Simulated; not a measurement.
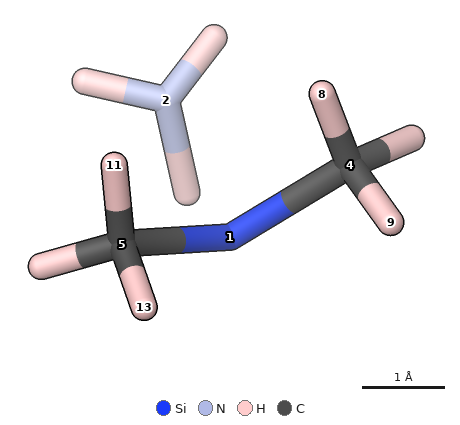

Starting structure of C2H9NSi (coarse preliminary run). Style: stick. Shown from a free direction.

The reaction that was planned forms N2–H3 and breaks Si1–N2, Si1–H3 (atoms numbered from 1 in input order).

Theory: RKS PBE0-D4/def2-SVP, partitioned rational-function steps on a Bofill-updated Hessian.

```xyz
13

Si    0.1877   -0.6394   -0.6025
N     1.6361    0.6664    0.2467
H     2.0155   -0.2417   -0.6633
C    -0.5757   -1.2682    1.0253
C    -1.0313    0.7045   -1.1823
H     1.7947    1.6140   -0.0917
H     2.0871    0.4867    1.1422
H    -0.9240   -0.4365    1.6621
H    -1.4436   -1.9122    0.7991
H     0.1359   -1.8840    1.5986
H    -1.3367    1.3660   -0.3531
H    -0.6066    1.3188   -1.9924
H    -1.9391    0.2255   -1.5887
```

What does the optimiser find from here?

The atom that moves furthest after the best rigid fit is H6 (0.42 Å). By element the largest moves are H 0.42 Å, Si 0.20 Å, C 0.09 Å, N 0.08 Å. Some distances before and after: Si1–H3 1.872 → 1.638 Å, Si1–N2 2.127 → 1.921 Å, N2–H3 1.340 → 1.359 Å, Si1–C5 1.905 → 1.893 Å. Bond angles that change, for instance: C4–Si1–C5 103.7° → 106.8°. The run took of the order of 80 core-seconds on a shared host.

Final geometry:

```xyz
13

Si    0.2630   -0.5537   -0.4355
N     1.6084    0.6773    0.1683
H     1.7994   -0.1825   -0.8670
C    -0.5873   -1.2715    1.0988
C    -0.9419    0.6928   -1.1948
H     1.5023    1.6953    0.1922
H     2.2651    0.3531    0.8754
H    -0.9266   -0.4572    1.7628
H    -1.4699   -1.8627    0.8040
H     0.0789   -1.9367    1.6688
H    -1.3402    1.3837   -0.4304
H    -0.4534    1.2854   -1.9840
H    -1.7978    0.1768   -1.6586
```

After the run, drawn alike:

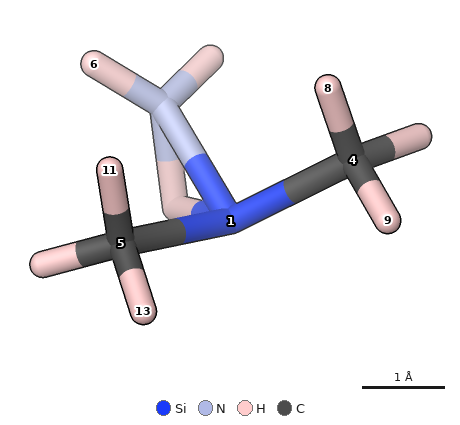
